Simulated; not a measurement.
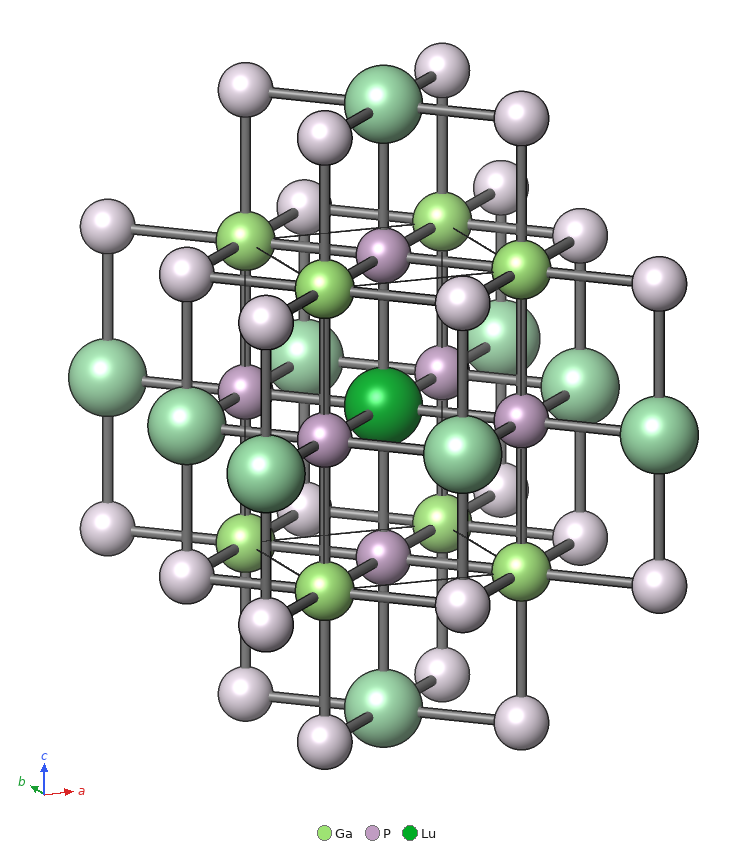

Structure drawing (ball-and-stick), viewed slightly off an axis. One conventional unit cell is framed, with atoms on its boundary repeated. Bonded neighbours in the next cells are drawn too, in fainter colours.

LuGaP2, space group P4/mmm (No. 123), a = 3.770 Å, b = 3.770 Å, c = 5.539 Å, α = 90.00°, β = 90.00°, γ = 90.00°. The cell started as a structure type filled with these elements by a generator (whether the compound takes this form wasn't checked). Earlier steps of the study may have refined or changed the cell and positions. A calculation with the program used it as input.

This one geometry was computed with an electronic-structure code (DFT, plane waves, PAW) at three levels of theory: PBE with spin-orbit coupling, PBE and r2SCAN. It was relaxed beforehand with r2SCAN.

**How does the band gap change with the level of theory?**

All levels give a metal.

**Collect the results in a table.**

| level | cutoff (eV) | k-mesh of the run's cell | gap (eV) | pressure (GPa) |
| --- | --- | --- | --- | --- |
| PBE with spin-orbit coupling | 420 | 8×8×6 | metal | 1.0 |
| PBE | 420 | 8×8×6 | metal | 1.2 |
| r2SCAN | 500 | 8×8×6 | metal | -0.1 |

Gaps are taken on the k-mesh, the band path or extra points of each run.

Run times: 3 timed runs behind this (inputs of 4 atoms) took 3.6 to 22 s of wall time each, on 2 threads (processor not recorded). Of these: PBE band structure, 3.6 s; r2SCAN single point, 6.2 s. This isn't a like-for-like benchmark. The program was a development build.
